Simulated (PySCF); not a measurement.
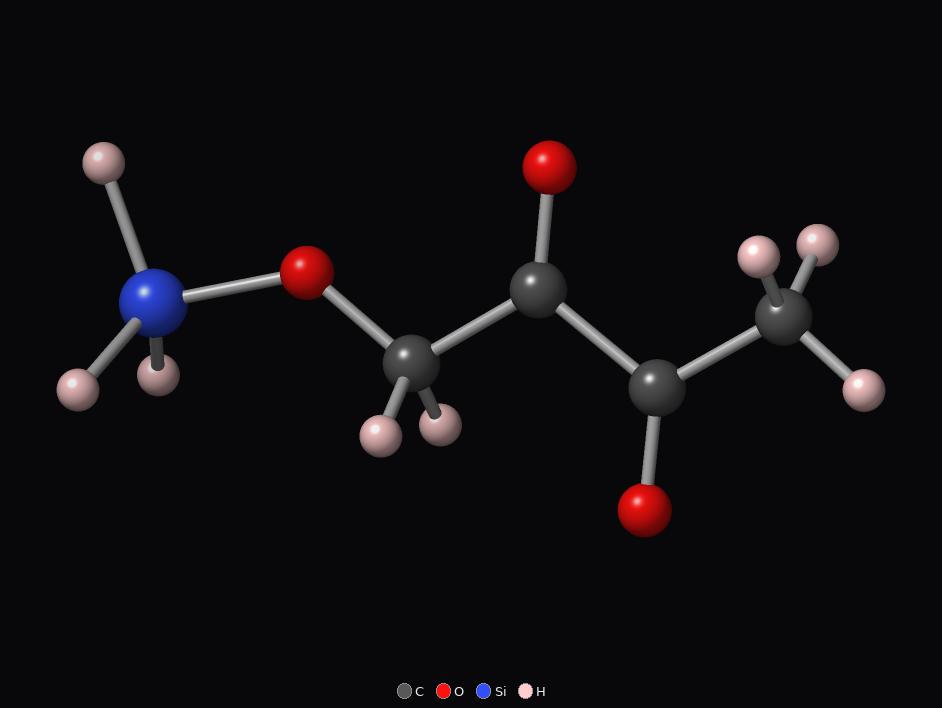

The geometry was computed by an optimisation with GFN2-xTB. No frequency run is at hand to confirm it as a minimum. Properties computed with CAM-B3LYP/def2-SVPD, gas phase (PySCF 2.14.0). Excitations: vertical, linear response.

### Estimate the LUMO energy (Kohn–Sham orbital).

−1.44 eV.

### Estimate the brightest of the 8 lowest singlets.

5.74 eV.

### Give the HOMO energy (Kohn–Sham orbital) at this level.

−8.80 eV.

### Give the lowest vertical singlet excitation at this level.

2.87 eV.

The geometry is semi-empirical. Around Si such bond lengths and angles can be off by a tenth of an ångström or more and by several degrees, and values that hang on the shape move with them.

Run time: the TDDFT CAM-B3LYP/def2-SVPD run behind this (16 atoms in its input) took 2.1 min on one thread of Arm Neoverse N1, with a peak memory of 1.1 GiB. The host was shared, so the time is rough.
